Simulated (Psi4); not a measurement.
Run report: CH6GeO (charge +1), single-point calculation

CH6GeO, charge +1, multiplicity 2, computed with CAM-B3LYP/def2-SVPD, UKS (Psi4 1.11).

The geometry was optimised with CAM-B3LYP/def2-SVPD.

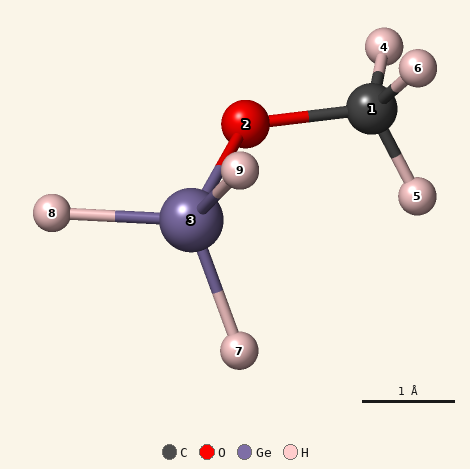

*The structure as given in the input (ball-and-stick view, seen at a tilt; atoms are numbered from 1 in the order of the input). Sticks mark near contacts.*

**Key numbers**

| quantity | value |
| --- | --- |
| outcome | converged |
| total energy | −2193.291123 hartree |
| basis functions | 129 |
| ⟨S²⟩ | 0.757 |
| hardware | 1 thread of Intel Xeon (Granite Rapids), 32 GiB of memory available, shared host |
| wall time | 20 s |
| peak memory | 1.1 GiB |

**Input (calc.in)**
```
memory 1600 MB

molecule mol {
  1 2
  C
  O 1 1.405459
  Ge 2 1.786639 1 120.49908
  H 1 1.098273 2 108.26242 3 179.99478
  H 1 1.104366 4 108.11242 2 121.51642
  H 1 1.104364 4 108.11259 5 116.96708
  H 3 1.537527 2 108.66864 1 -59.79709
  H 3 1.526413 7 112.24255 2 115.48952
  H 3 1.537526 8 112.24168 7 -124.42804
  symmetry c1
}

set basis def2-SVPD
set reference uks

e_tot, wfn = energy("cam-b3lyp", return_wfn=True)
```

Launched with:
```bash
psi4 -n 1 calc.in calc.out
```

**What the program printed**
```
Psi4 1.11 release

   => Loading Basis Set <=

    Name: DEF2-SVPD
    Role: ORBITAL
    Keyword: BASIS

         ---------------------------------------------------------
                                   SCF
                              UKS Reference
                        1 Threads,   1525 MiB Core
         ---------------------------------------------------------

  ==> Geometry <==

    Molecular point group: c1
    Full point group: C1

    Geometry (in Angstrom), charge = 1, multiplicity = 2:

       Center              X                  Y                   Z               Mass
    ------------   -----------------  -----------------  -----------------  -----------------
         C            0.000000131900     1.107721368130    -1.851796761576    12.000000000000
         O            0.000000131900     1.107721368130    -0.446337761576    15.994914619570
         GE           0.000000131900    -0.431713453573     0.460425353053    73.921177761000
         H           -0.000094887692     2.150675692031    -2.195962203997     1.007825032230
         H           -0.894764944880     0.609660986029    -2.265264505314     1.007825032230
         H            0.894852691770     0.609821750976    -2.265263461357     1.007825032230
         H           -1.258892094044    -1.227674645154     0.078816363796     1.007825032230
         H           -0.000282047381    -0.019837852273     1.930219575384     1.007825032230
         H            1.259167943869    -1.227449055728     0.079259413547     1.007825032230

  Running in c1 symmetry.

  Rotational constants: A =      1.02400  B =      0.13097  C =      0.12436 [cm^-1]
  Rotational constants: A =  30698.84794  B =   3926.48920  C =   3728.23240 [MHz]
  Nuclear repulsion =  204.278313975378865

  Charge       = 1
  Multiplicity = 2
  Electrons    = 51
  Nalpha       = 26
  Nbeta        = 25

  ==> Algorithm <==

  SCF Algorithm Type is DF.
  DIIS enabled.
  MOM disabled.
  Fractional occupation disabled.
  Guess Type is SAD.
  Energy threshold   = 1.00e-06
  Density threshold  = 1.00e-06
  Integral threshold = 1.00e-12

  ==> Primary Basis <==

  Basis Set: DEF2-SVPD
    Blend: DEF2-SVPD
    Number of shells: 55
    Number of basis functions: 129
    Number of Cartesian functions: 137
    Spherical Harmonics?: true
    Max angular momentum: 2

  ==> DFT Potential <==

   => LibXC <=

    Version 7.1.2

   => Composite Functional: CAM-B3LYP <=

    CAM-B3LYP Hyb-GGA Exchange-Correlation Functional

    Deriv               =              1
    GGA                 =           TRUE
    Meta                =          FALSE

    Exchange Hybrid     =           TRUE
    MP2 Hybrid          =          FALSE

   => Exchange Functionals <=

    0.3500         Becke 88 [omega = 0.3300]
    0.4600   Short-range recipe for B88 functional - erf [omega = 0.3300]

   => Exact (HF) Exchange <=

    0.4600            HF,LR [omega = 0.3300]
    0.1900               HF

   => Correlation Functionals <=

    0.1900   Vosko, Wilk & Nusair (VWN5)
    0.8100   Lee, Yang & Parr

   => LibXC Density Thresholds  <==

    XC_HYB_GGA_XC_CAM_B3LYP:  1.00E-14

   => Molecular Quadrature <=

    Radial Scheme          =       TREUTLER
    Pruning Scheme         =           NONE
    Nuclear Scheme         =       TREUTLER

    Blocking Scheme        =         OCTREE
    BS radius alpha        =              1
    Pruning alpha          =              1
    Radial Points          =             75
    Spherical Points       =            302
    Total Points           =         195635
    Total Blocks           =           1524
    Max Points             =            256
    Max Functions          =            128
    Weights Tolerance      =       1.00E-15

   => Loading Basis Set <=

    Name: (DEF2-SVPD AUX)
    Role: JKFIT
    Keyword: DF_BASIS_SCF

  ==> Integral Setup <==

  DFHelper Memory: AOs need 0.201 GiB; user supplied 0.498 GiB.
  SCF_SUBTYPE=INCORE selected. In-core MEM_DF algorithm will be used.
  Using in-core AOs.

  ==> MemDFJK: Density-Fitted J/K Matrices <==

    J tasked:                   Yes
    K tasked:                   Yes
    wK tasked:                  Yes
    Omega:                3.300E-01
    Memory [MiB]:               510
    Algorithm:                 Core
    Schwarz Cutoff:           1E-12
    Mask sparsity (%):       0.5048
    Fitting Condition:        1E-10

   => Auxiliary Basis Set <=

  Basis Set: (DEF2-SVPD AUX)
    Blend: DEF2-UNIVERSAL-JKFIT
    Number of shells: 146
    Number of basis functions: 526
    Number of Cartesian functions: 673
    Spherical Harmonics?: true
    Max angular momentum: 5

  Cached 100.0% of DFT collocation blocks in 0.619 [GiB].

  Minimum eigenvalue in the overlap matrix is 2.1558379538E-04.
  Reciprocal condition number of the overlap matrix is 2.4687492887E-05.
    Using symmetric orthogonalization.

  ==> Pre-Iterations <==

  SCF Guess: Superposition of Atomic Densities via on-the-fly atomic UHF (no occupation information).

   -------------------------
    Irrep   Nso     Nmo
   -------------------------
     A        129     129
   -------------------------
    Total     129     129
   -------------------------

  ==> Iterations <==

                           Total Energy        Delta E     RMS |[F,P]|

   @DF-UKS iter SAD: -2190.01926040925946   -2.19002e+03   0.00000e+00
   @DF-UKS iter   1: -2191.98855444236960   -1.96929e+00   1.87436e-02 ADIIS/DIIS
   @DF-UKS iter   2: -2190.61898534527427    1.36957e+00   3.18878e-02 ADIIS/DIIS
   @DF-UKS iter   3: -2193.27894478670578   -2.65996e+00   1.57207e-03 ADIIS/DIIS
   @DF-UKS iter   4: -2193.28407137349450   -5.12659e-03   9.52868e-04 ADIIS/DIIS
   @DF-UKS iter   5: -2193.29067138858136   -6.60002e-03   1.84649e-04 ADIIS/DIIS
   @DF-UKS iter   6: -2193.29096957164620   -2.98183e-04   6.53142e-05 DIIS
   @DF-UKS iter   7: -2193.29108381381457   -1.14242e-04   3.49008e-05 DIIS
   @DF-UKS iter   8: -2193.29111799055863   -3.41767e-05   1.00485e-05 DIIS
   @DF-UKS iter   9: -2193.29112207850721   -4.08795e-06   3.44850e-06 DIIS
   @DF-UKS iter  10: -2193.29112290314333   -8.24636e-07   1.47695e-06 DIIS
   @DF-UKS iter  11: -2193.29112303863531   -1.35492e-07   4.11851e-07 DIIS
  Energy and wave function converged.

  ==> Post-Iterations <==

   Electrons on quadrature grid:
      Nalpha   =   25.9999789594 ; deviation = -2.104e-05
      Nbeta    =   24.9999899079 ; deviation = -1.009e-05
      Ntotal   =   50.9999688673 ; deviation = -3.113e-05

   @Spin Contamination Metric:   6.908181026E-03
   @S^2 Expected:                7.500000000E-01
   @S^2 Observed:                7.569081810E-01
   @S   Expected:                5.000000000E-01
   @S   Observed:                5.000000000E-01

    Orbital Energies [Eh]
    ---------------------

    Alpha Occupied:

       1A   -399.018456     2A    -50.076986     3A    -44.614379
       4A    -44.612777     5A    -44.612189     6A    -19.578664
       7A    -10.558551     8A     -6.535700     9A     -4.715644
      10A     -4.709004    11A     -4.707426    12A     -1.546918
      13A     -1.535869    14A     -1.534190    15A     -1.528951
      16A     -1.528921    17A     -1.403243    18A     -1.021178
      19A     -0.890196    20A     -0.831123    21A     -0.795988
      22A     -0.771022    23A     -0.685103    24A     -0.657509
      25A     -0.624079    26A     -0.614705

    Alpha Virtual:

      27A     -0.171630    28A     -0.130267    29A     -0.108492
      30A     -0.098052    31A     -0.088918    32A     -0.068766
      33A     -0.061374    34A     -0.041436    35A     -0.028150
      36A     -0.023489    37A     -0.017642    38A     -0.002639
      39A      0.002249    40A      0.025348    41A      0.031735
      42A      0.051486    43A      0.060718    44A      0.091219
      45A      0.092953    46A      0.121435    47A      0.126684
      48A      0.136305    49A      0.140463    50A      0.140667
      51A      0.147044    52A      0.175307    53A      0.184341
      54A      0.198432    55A      0.203588    56A      0.213592
      57A      0.215964    58A      0.226476    59A      0.249926
      60A      0.256159    61A      0.272387    62A      0.285341
      63A      0.296074    64A      0.305448    65A      0.324418
      66A      0.342567    67A      0.344837    68A      0.352302
      69A      0.377051    70A      0.407195    71A      0.411754
      72A      0.426774    73A      0.438323    74A      0.441735
      75A      0.504613    76A      0.536143    77A      0.575394
      78A      0.601587    79A      0.639221    80A      0.664953
      81A      0.699632    82A      0.714153    83A      0.720144
      84A      0.749956    85A      0.788414    86A      0.838888
      87A      0.841095    88A      0.886882    89A      0.903778
      90A      0.915489    91A      0.980181    92A      1.029341
      93A      1.227318    94A      1.267423    95A      1.395295
      96A      1.444929    97A      1.460332    98A      1.480771
      99A      1.506084   100A      1.608845   101A      1.610531
     102A      1.640502   103A      1.672057   104A      1.715850
     105A      1.738689   106A      1.751814   107A      1.766536
     108A      1.791816   109A      1.807578   110A      1.819327
     111A      1.885891   112A      1.948870   113A      1.999666
     114A      2.143389   115A      2.265212   116A      2.272572
     117A      2.437513   118A      2.450654   119A      2.498284
     120A      2.560945   121A      2.590927   122A      2.598365
     123A      2.618329   124A      2.671781   125A      2.775689
     126A      2.895712   127A      2.911637   128A      2.964493
     129A      3.246725

    Beta Occupied:

       1A   -399.018565     2A    -50.076815     3A    -44.614266
       4A    -44.612583     5A    -44.612161     6A    -19.558053
       7A    -10.558603     8A     -6.535586     9A     -4.715550
      10A     -4.708706    11A     -4.707399    12A     -1.544979
      13A     -1.534862    14A     -1.534231    15A     -1.528910
      16A     -1.528765    17A     -1.358750    18A     -1.006463
      19A     -0.876698    20A     -0.782146    21A     -0.760006
      22A     -0.753730    23A     -0.645889    24A     -0.619687
      25A     -0.608794

    Beta Virtual:

      26A     -0.408189    27A     -0.167501    28A     -0.127461
      29A     -0.106995    30A     -0.090865    31A     -0.087189
      32A     -0.065471    33A     -0.058608    34A     -0.039238
      35A     -0.026805    36A     -0.023296    37A     -0.014893
      38A      0.004571    39A      0.005040    40A      0.030120
      41A      0.033553    42A      0.054740    43A      0.062012
      44A      0.093894    45A      0.096401    46A      0.124788
      47A      0.129324    48A      0.136773    49A      0.142206
      50A      0.143889    51A      0.149712    52A      0.177094
      53A      0.186814    54A      0.200080    55A      0.205412
      56A      0.214817    57A      0.217717    58A      0.227907
      59A      0.250267    60A      0.259675    61A      0.273183
      62A      0.286099    63A      0.300246    64A      0.307663
      65A      0.325779    66A      0.347004    67A      0.351202
      68A      0.353280    69A      0.377666    70A      0.409679
      71A      0.412383    72A      0.428167    73A      0.445025
      74A      0.446823    75A      0.508602    76A      0.537868
      77A      0.578151    78A      0.602482    79A      0.640672
      80A      0.666397    81A      0.705724    82A      0.719464
      83A      0.726724    84A      0.762824    85A      0.791625
      86A      0.842580    87A      0.846998    88A      0.889144
      89A      0.907879    90A      0.926835    91A      0.984981
      92A      1.034128    93A      1.273852    94A      1.277561
      95A      1.403782    96A      1.449043    97A      1.470426
      98A      1.492127    99A      1.516164   100A      1.619447
     101A      1.619766   102A      1.650654   103A      1.683158
     104A      1.726557   105A      1.747007   106A      1.757987
     107A      1.771873   108A      1.800932   109A      1.813960
     110A      1.832625   111A      1.891277   112A      1.958360
     113A      2.003549   114A      2.152511   115A      2.275016
     116A      2.279229   117A      2.447819   118A      2.450594
     119A      2.498662   120A      2.573851   121A      2.596414
     122A      2.619470   123A      2.649248   124A      2.708781
     125A      2.815032   126A      2.918062   127A      2.921827
     128A      2.979981   129A      3.265886

    Final Occupation by Irrep:
              A
    DOCC [    25 ]
    SOCC [     1 ]
    NA   [    26 ]
    NB   [    25 ]

  @DF-UKS Final Energy: -2193.29112303863531

   => Energetics <=

    Nuclear Repulsion Energy =            204.2783139753788646
    One-Electron Energy =               -3446.1453011108405917
    Two-Electron Energy =                1121.8518395500991573
    DFT Exchange-Correlation Energy =     -73.2759754532728778
    Empirical Dispersion Energy =           0.0000000000000000
    VV10 Nonlocal Energy =                  0.0000000000000000
    Total Energy =                      -2193.2911230386357602

  UHF NO Occupations:
  HONO-2 :   24  A 1.9995555
  HONO-1 :   25  A 1.9981291
  HONO-0 :   26  A 1.0000000
  LUNO+0 :   27  A 0.0018709
  LUNO+1 :   28  A 0.0004445
  LUNO+2 :   29  A 0.0003669
  LUNO+3 :   30  A 0.0003150

Computation Completed

Properties will be evaluated at   0.000000,   0.000000,   0.000000 [a0]

Properties computed using the SCF density matrix

 Multipole Moments:

 ------------------------------------------------------------------------------------
     Multipole            Electronic (a.u.)      Nuclear  (a.u.)        Total (a.u.)
 ------------------------------------------------------------------------------------

 L = 1.  Multiply by 2.5417464519 to convert [e a0] to [Debye]
 Dipole X            :          0.0000927           -0.0000137            0.0000789
 Dipole Y            :         -4.5989764            4.8914909            0.2925145
 Dipole Z            :          7.2879129           -8.6664091           -1.3784961
 Magnitude           :                                                    1.4091900

 ------------------------------------------------------------------------------------

	total time  =         18 seconds =       0.30 minutes

    Psi4 run time: 0:00:18.27
```
